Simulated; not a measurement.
# (ZnSe)2(MgS)1 [001] superlattice, started as zinc blende: phonons and vibrational spectra

How does (ZnSe)2(MgS)1 [001] superlattice, started as zinc blende vibrate, and is this structure a minimum?

Method: DFT PBEsol, scalar-relativistic, plane waves, PAW.

The structure was built from a prototype and need not be the compound's stable phase.

### 1. Set-up

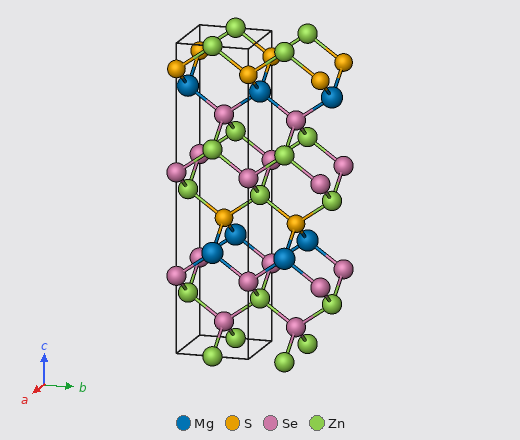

The starting structure, seen slightly off an axis (magnesium blue, sulfur orange, selenium pink, zinc green). 1×2×1 cells are drawn. This picture shows the conventional cell, with its axes. Some periodic images of atoms are drawn too.

### 2. Coarse relaxation

The start is far from rest, so a relaxation with loose tolerances brings it close first.

Input file input.yaml:

```yaml
crystal:
  lattice:
    - [2.82667, 2.82667, 0.0]
    - [-2.82667, 2.82667, 0.0]
    - [2.82667, 0.0, 8.48]
  atoms:
    - { symbol: Mg, position: [0.666667, 0.333333, 0.666667] }
    - { symbol: S, position: [0.083333, 0.416667, 0.833333] }
    - { symbol: Se, position: [0.416667, 0.083333, 0.166667] }
    - { symbol: Se, position: [0.75, 0.75, 0.5] }
    - { symbol: Zn, position: [0.0, 0.0, 0.0] }
    - { symbol: Zn, position: [0.333333, 0.666667, 0.333333] }
kpoints:
  mp_grid: { grid: [6, 6, 6] }
hamiltonian:
  xc: pbesol
scf:
  occupations: { method: gaussian, width: 0.1 }
output:
  forces: true
  stress: true
  eigenvalues: true
relax:
  adjacent_minimum: "off"
  f_tol: 0.05
  max_steps: 80
  cell: { stress_tol: 0.5 }
```

On the command line:

```bash
$ dft run input.yaml --threads 8 --pin off --max-ram 14336MiB --backend cpu --events-out ev --progress --plain --runs-dir out
```

Numbers of over 12 decimals in the logs are rounded to 6 here.

The log of the run:

```text
[...]
- [-2.810108, 2.810108, 1.6278154774479648e-18]
    - [2.818844, 0.00873576, 8.467237]
  atoms:
    - { symbol: Mg, position: [0.660154, 0.339846, 0.679693] }
    - { symbol: S, position: [0.077070, 0.422930, 0.845860] }
    - { symbol: Se, position: [0.420062, 0.079938, 0.159876] }
    - { symbol: Se, position: [0.754000, 0.746000, 0.491999] }
    - { symbol: Zn, position: [0.00217874, -0.00217874, -0.00435749] }
    - { symbol: Zn, position: [0.336535, 0.663465, 0.326930] }
[key lines of the parts left out:]
SCF converged after 5 iterations
Free energy (F): -20212.528719 eV
Fermi energy:    6.622835 eV
P = ⅓ Tr σ = 0.0116 GPa (0.116 kbar)
```

The job ended after 9.6 s (8 threads of Intel Xeon Platinum 8488C (Sapphire Rapids), shared host; peak memory 0.78 GiB).

The steps of the relaxation:

```tsv
step	energy less that of the first step (eV)	largest force component (eV/Å)	pressure (GPa)	volume (Å³)
1	0.0000	0.8727	-0.21	135.51
2	-0.1213	0.1963	-0.25	135.16
3	-0.1274	0.0352	0.01	134.56
4*	-0.1272	0.0352	0.01	134.56
```

Relaxation steps marked * repeat the geometry before them on a plane-wave basis chosen anew for their cell, so energy and pressure can jump there.

The run keeps the 4 symmetry operations that it works with, so distortions that break them were not tested.

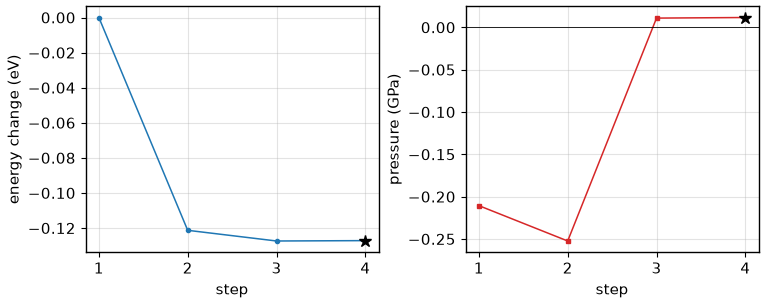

Energy and pressure along the relaxation. Stars mark steps on a basis chosen anew.

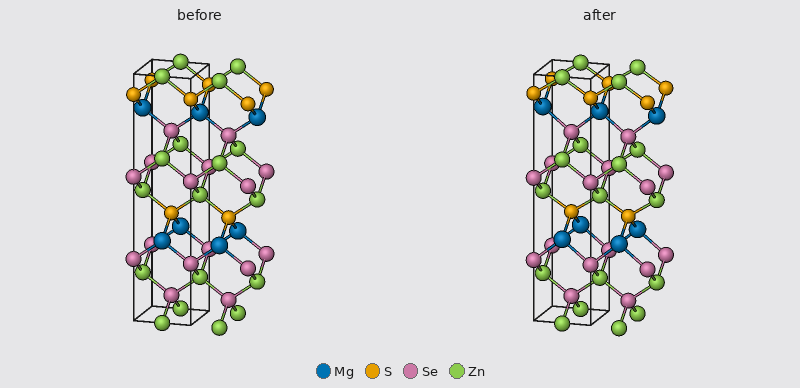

The structure before and after the relaxation, drawn at the same scale.

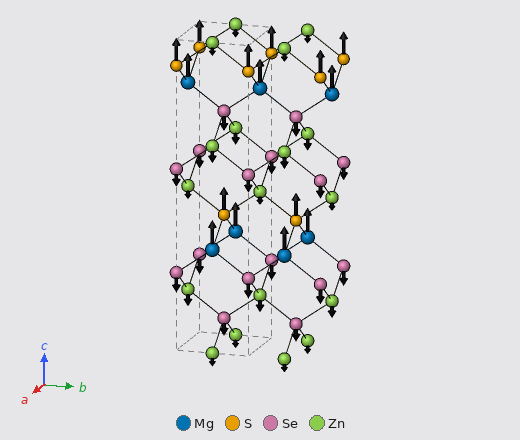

Displacements in the relaxation, exaggerated, measured against the changing cell; the longest in the cell stands for 0.11 Å. 1×2×1 conventional cells are drawn. Some periodic images of atoms are drawn too.

```tsv
conventional cell, symmetrised	before	after	change
a (Å)	3.998	3.974	-0.6 %
b (Å)	3.998	3.999	+0.0 %
c (Å)	16.960	16.934	-0.2 %
volume (Å³/atom)	22.59	22.43	-0.7 %
```

The atoms that moved most (Å, as changes of fractional coordinates times the final cell):

```tsv
atom	dx	dy	dz	length
Mg1	0.000	0.000	0.110	0.110
S2	0.000	0.000	0.106	0.106
Se4	0.000	0.000	-0.068	0.068
Se3	0.000	0.000	-0.058	0.058
Zn6	0.000	0.000	-0.054	0.054
Zn5	0.000	0.000	-0.037	0.037
```

Numbers from this step:

```yaml
pressure: 0.01159 GPa
gap_on_the_k_mesh: 1.690 eV
volume_per_atom: 22.43 Å³
direct_gap_on_mesh: 1.690 eV
```

In this step the volume went from 22.59 to 22.43 Å³/atom.

### 3. Bringing the structure to rest

The cell and atoms are relaxed, since residual forces and stress would shift the frequencies.

Input file input.yaml:

```yaml
crystal:
  lattice:
    - [2.8275799997, 2.8275799997, 0.0]
    - [-2.81010848, 2.81010848, 0.0]
    - [2.8188442398, 0.0087357599, 8.4672374184]
  atoms:
    - { symbol: Mg, position: [0.6601535185, 0.3398464815, 0.6796929631] }
    - { symbol: S, position: [0.0770701223, 0.4229298777, 0.8458597553] }
    - { symbol: Se, position: [0.4200620566, 0.0799379434, 0.1598758868] }
    - { symbol: Se, position: [0.7540004975, 0.7459995025, 0.491999005] }
    - { symbol: Zn, position: [0.0021787433, -0.0021787433, -0.0043574866] }
    - { symbol: Zn, position: [0.3365350618, 0.6634649382, 0.3269298764] }
kpoints:
  mp_grid: { grid: [6, 6, 6] }
hamiltonian:
  xc: pbesol
scf:
  occupations: { method: gaussian, width: 0.02 }
output:
  forces: true
  stress: true
  eigenvalues: true
  write_density: true
  write_potential: true
  elf: true
  volumetric_format: npy
relax:
  adjacent_minimum: "off"
  f_tol: 0.005
  max_steps: 80
  cell: { stress_tol: 0.05 }
```

The log of the run:

```text
[...]
Crystal: 6 atoms, lattice volume = 134.558 Å³
Basis set: ecut = 420 eV, 2625 PW (Γ), exchange–correlation on 54×54×120 points (8 copies of the dense FFT grid, shifted against one another)
Bands: 44, of which v1, the nominal top of the filled ones, is band 36 counted from 1 (35 counted from 0)
Symmetry: 4 space group operations
[...]
k-points: 46 of 216 (time reversal used)
[...]
SCF iter   1: F=—  HF=-20212.536913 eV  |F-HF|=—  |Δ(HF+E_count)|=         —  Δρ=3.72e-3  dr2=2.51e-2  ethr=1.77e-3  ⟨swp⟩=7.3  Hψ=8485  notcnv=0  defer=2
[...]
SCF iter   8: F=-20212.528719 eV  HF=-20212.528719 eV  |F-HF|=7.09e-8  |Δ(HF+E_count)|=   1.79e-8  Δρ=1.01e-5  dr2=9.48e-8  ethr=1.39e-10  ⟨swp⟩=13.7  Hψ=17190  notcnv=0
SCF 1 converged in 8 iterations: F = -20212.528719 eV  dr2 = 9.48e-8
  Residual-converged pass: ⟨swp⟩=1.0  Hψ=2209  notcnv=0  max |occ|·‖R‖ = 7.1e-9 eV (tolerance 1.0e-8 eV)  dr2=9.48e-8  dr2_onsite=9.09e-8  max |Δocc| = 0.0e0
[...]
relax step   1: F+E_penalty+E_count = -20212.52871899 eV  Δ(F+E_penalty+E_count) = +0.000e0 eV  max|allowed force component| = 3.521e-2 eV/Å  Δτ_max = 0.0000 Å  P = +0.011 GPa  Ω = 134.558 Å³  (8 SCF iters, dr2 threshold 1.00e-7 eV, accepted)
Crystal: 6 atoms, lattice volume = 134.566 Å³
[...]
SCF iter   5: F=-20212.528866 eV  HF=-20212.528866 eV  |F-HF|=1.58e-9  |Δ(HF+E_count)|=   8.33e-8  Δρ=3.43e-6  dr2=3.15e-8  ethr=1.08e-10  ⟨swp⟩=8.8  Hψ=13083  notcnv=0
SCF 2 converged in 5 iterations: F = -20212.528866 eV  dr2 = 3.15e-8
relax step   2: F+E_penalty+E_count = -20212.52886588 eV  Δ(F+E_penalty+E_count) = -1.469e-4 eV  max|allowed force component| = 9.412e-3 eV/Å  Δτ_max = 0.0036 Å  P = +0.007 GPa  Ω = 134.566 Å³  energy of the carried Pulay correction = -1.871e-6 eV  (5 SCF iters, dr2 threshold 7.75e-8 eV, accepted)
Crystal: 6 atoms, lattice volume = 134.586 Å³
[...]
SCF iter   5: F=-20212.528874 eV  HF=-20212.528874 eV  |F-HF|=2.91e-9  |Δ(HF+E_count)|=   7.25e-9  Δρ=1.90e-6  dr2=4.70e-9  ethr=7.69e-12  ⟨swp⟩=6.0  Hψ=12428  notcnv=0
SCF 3 converged in 5 iterations: F = -20212.528874 eV  dr2 = 4.70e-9
relax step   3: F+E_penalty+E_count = -20212.52887381 eV  Δ(F+E_penalty+E_count) = -7.935e-6 eV  max|allowed force component| = 3.756e-3 eV/Å  Δτ_max = 0.0007 Å  P = -0.003 GPa  Ω = 134.586 Å³  energy of the carried Pulay correction = -6.439e-6 eV  (5 SCF iters, dr2 threshold 5.54e-9 eV, accepted)
[...]
SCF iter   6: F=-20212.528877 eV  HF=-20212.528877 eV  |F-HF|=2.55e-11  |Δ(HF+E_count)|=  6.18e-11  Δρ=1.38e-7  dr2=4.01e-11  ethr=1.00e-12  ⟨swp⟩=5.0  Hψ=8820  notcnv=0
SCF 4 converged in 6 iterations: F = -20212.528877 eV  dr2 = 4.01e-11
relax step   4: F+E_penalty+E_count = -20212.52887659 eV  Δ(F+E_penalty+E_count) = -2.779e-6 eV  max|allowed force component| = 3.750e-3 eV/Å  Δτ_max = 0.0000 Å  P = -0.003 GPa  Ω = 134.586 Å³  stress off target by 1.35e-2 GPa  SCF on the basis re-selected at this cell (its energy is not comparable with the rows above)  (6 SCF iters)
basis re-selected at this cell: Δ(F+E_penalty+E_count) = -2.779e-6 eV, ΔP = +0.000 GPa vs the last step (what re-selecting the basis moved, of the pressure what is left beyond the Pulay correction that the steps carried, after the strain that the cell walked since its last selection, with what the two solves' SCF thresholds leave and, on support functions, any second-order correction that the steps lacked; it is no m [...]
SCF converged after 6 iterations
Free energy (F): -20212.528877 eV
[...]
Internal energy: -20212.528877 eV  (E = F + TS)
E sigma→0 (E₀):  -20212.528877 eV
Fermi energy:    6.620385 eV
[...]
--- Forces (eV/Å), atoms counted from 1 ---
  atom   1  Mg     0.00000000    -0.00000000    -0.00097284
  atom   2  S     -0.00000000     0.00000000     0.00375001
  atom   3  Se    -0.00000000     0.00000000     0.00062067
  atom   4  Se    -0.00000000     0.00000000     0.00116357
  atom   5  Zn     0.00000000    -0.00000000    -0.00286671
  atom   6  Zn     0.00000000    -0.00000000    -0.00169349
  max |Σ_I F_I| component: 1.21e-6 eV/Å
--- Stress (GPa, compression-positive) ---
       -0.004740       0.008740      -0.000000
        0.008740      -0.004740       0.000000
       -0.000000       0.000000       0.001353
  P = ⅓ Tr σ = -0.0027 GPa (-0.027 kbar)
--- Band table (eV; the first three rows and the last of 46) ---
  k-point 0: bands = [... 32 lower, 4.4145, 5.6526, 5.7132, 5.7762, 7.4646, 9.2762, 9.4503, 9.7154, ... 4 higher]
  k-point 1: bands = [... 32 lower, 4.5084, 5.3511, 5.6598, 5.7209, 7.8047, 9.0194, 9.6341, 9.7736, ... 4 higher]
  k-point 2: bands = [... 32 lower, 4.6894, 4.7871, 5.5353, 5.5910, 8.4565, 8.8270, 9.5082, 9.9394, ... 4 higher]
  k-point 45: bands = [... 32 lower, 3.5017, 3.5345, 3.7323, 3.7636, 8.8146, 9.4936, 9.6695, 10.4945, ... 4 higher]
--- Relaxed structure (3 steps of the walk, 3 accepted, 1 SCFs on fresh bases) ---
[...]
cell:  # Å, volume = 134.5856 Å³
    - [2.826133, 2.826133, 0]
    - [-2.809011, 2.809011, -1.658741762091208e-11]
    - [2.817572, 0.00856118, 8.476621]
  atoms:
    - { symbol: Mg, position: [0.660351, 0.339649, 0.679299] }
    - { symbol: S, position: [0.077148, 0.422852, 0.845704] }
    - { symbol: Se, position: [0.419808, 0.080192, 0.160385] }
    - { symbol: Se, position: [0.754031, 0.745969, 0.491937] }
    - { symbol: Zn, position: [0.00227301, -0.00227301, -0.00454602] }
    - { symbol: Zn, position: [0.336389, 0.663611, 0.327221] }
```

Run time: 10 s. Hardware: 8 threads; peak memory 0.8 GiB; 75 s of CPU time.

Step by step:

```tsv
step	energy less that of the first step (eV)	largest force component (eV/Å)	pressure (GPa)	volume (Å³)
1	0.0000	0.0352	0.01	134.56
2	-0.0001	0.0094	0.01	134.57
3	-0.0002	0.0038	0.00	134.59
4*	-0.0002	0.0037	0.00	134.59
```

Relaxation steps marked * repeat the geometry before them on a plane-wave basis chosen anew for their cell, so energy and pressure can jump there.

The run keeps the 4 symmetry operations that it works with, so distortions that break them were not tested.

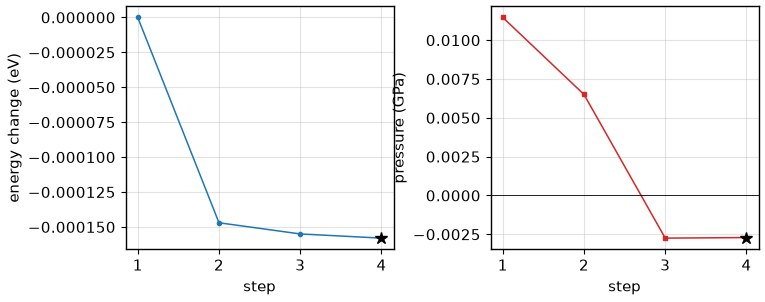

Energy and pressure along the relaxation. Stars mark steps on a basis chosen anew.

```tsv
conventional cell, symmetrised	before	after	change
a (Å)	3.974	3.973	-0.0 %
b (Å)	3.999	3.997	-0.1 %
c (Å)	16.934	16.953	+0.1 %
volume (Å³/atom)	22.43	22.43	+0.0 %
```

Numbers from this step:

```yaml
pressure: -0.002709 GPa
gap_on_the_k_mesh: 1.688 eV
direct_gap_on_mesh: 1.688 eV
```

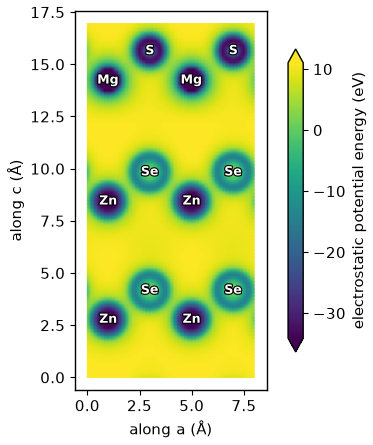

Electrostatic potential energy in the ac plane of the conventional cell at fractional y = 0.000, with atoms of Mg and S and Se and Zn within 0.2 Å of it. With pseudopotentials it is smooth inside the atoms' cores, unlike the true potential. The map starts off the cell's origin, so that atoms lie inside it.

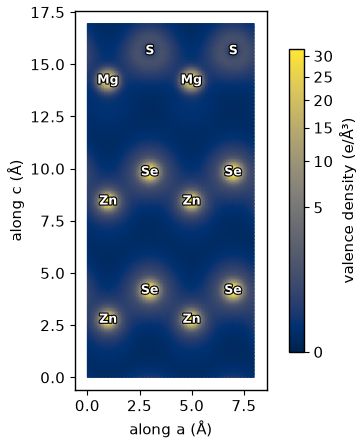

Valence density in the ac plane of the conventional cell at fractional y = 0.000, with atoms of Mg and S and Se and Zn within 0.2 Å of it. It is the smooth field of the valence electrons, not physical close to the nuclei. The map starts off the cell's origin, so that atoms lie inside it. The colour scale is stretched toward low values.

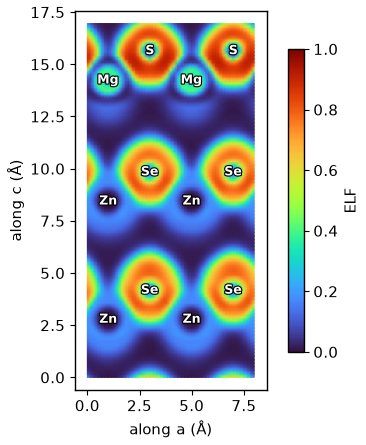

ELF in the ac plane of the conventional cell at fractional y = 0.000, with atoms of Mg and S and Se and Zn within 0.2 Å of it. It is the smooth field of the valence electrons, not physical close to the nuclei. The map starts off the cell's origin, so that atoms lie inside it.

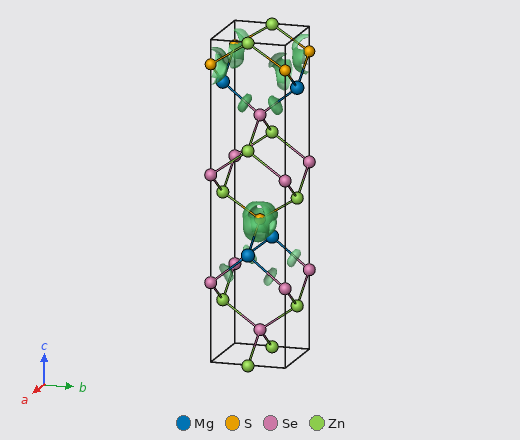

Surface of ELF = 0.83.

In this step the volume went from 22.43 to 22.43 Å³/atom.

### 4. Relaxing to small forces for the phonons

Phonons need a cell at rest on their own settings, so the relaxation is repeated with tight tolerances on forces and stress, using the mesh and the filling of the phonon run that follows.

Input file input.yaml:

```yaml
crystal:
  lattice:
    - [2.8261329557, 2.8261329557, 0.0]
    - [-2.8090105973, 2.8090105973, 0.0]
    - [2.8175717764, 0.0085611792, 8.4766210249]
  atoms:
    - { symbol: Mg, position: [0.6603506927, 0.3396493073, 0.6792986146] }
    - { symbol: S, position: [0.0771479028, 0.4228520972, 0.8457041945] }
    - { symbol: Se, position: [0.4198076062, 0.0801923938, 0.1603847875] }
    - { symbol: Se, position: [0.7540313127, 0.7459686873, 0.4919373747] }
    - { symbol: Zn, position: [0.0022730095, -0.0022730095, -0.004546019] }
    - { symbol: Zn, position: [0.3363894761, 0.6636105239, 0.3272210477] }
kpoints:
  mp_grid: { grid: [8, 8, 8] }
hamiltonian:
  xc: pbesol
scf:
  occupations: { method: fixed }
output:
  forces: true
  stress: true
  eigenvalues: true
relax:
  adjacent_minimum: "off"
  f_tol: 0.001
  max_steps: 60
  cell: { stress_tol: 0.01 }
```

The log of the run:

```text
[...]
Crystal: 6 atoms, lattice volume = 134.586 Å³
Basis set: ecut = 420 eV, 2625 PW (Γ), exchange–correlation on 54×54×120 points (8 copies of the dense FFT grid, shifted against one another)
Bands: 44, of which v1, the nominal top of the filled ones, is band 36 counted from 1 (35 counted from 0)
Symmetry: 4 space group operations
[...]
k-points: 95 of 512 (time reversal used)
[...]
- [-2.807658, 2.807658, -1.656121613403425e-11]
    - [2.816229, 0.00857035, 8.483320]
  atoms:
    - { symbol: Mg, position: [0.660353, 0.339647, 0.679293] }
    - { symbol: S, position: [0.077124, 0.422876, 0.845751] }
    - { symbol: Se, position: [0.419805, 0.080195, 0.160390] }
    - { symbol: Se, position: [0.754032, 0.745968, 0.491936] }
    - { symbol: Zn, position: [0.00228503, -0.00228503, -0.00457005] }
    - { symbol: Zn, position: [0.336400, 0.663600, 0.327200] }
[key lines of the parts left out:]
SCF converged after 7 iterations
Free energy (F): -20212.532653 eV
Fermi energy:    5.778977 eV
P = ⅓ Tr σ = 0.0006 GPa (0.006 kbar)
```

Run time: 21 s. Hardware: 8 threads; peak memory 0.93 GiB.

Little changed from the start: no atom moved by 0.005 Å and no cell edge by 0.1 %.

This step gave:

```yaml
pressure: 5.55e-4 GPa
```

The largest force component left is 0.57 meV/Å and the pressure is 0.001 GPa, within the tolerances set. The cell now holds 22.43 Å³/atom.

(Part 1 of 2 ends here.)

[Logs are printed without paths, hosts, clocks, repeated set-up lines and the standing remarks that a program may print on its own settings, such as how far it seeks lower states.]

[Hosts, paths, dates, database ids (printed as entryN), source tags and the programs' standing remarks are cut or masked in the printed files.]
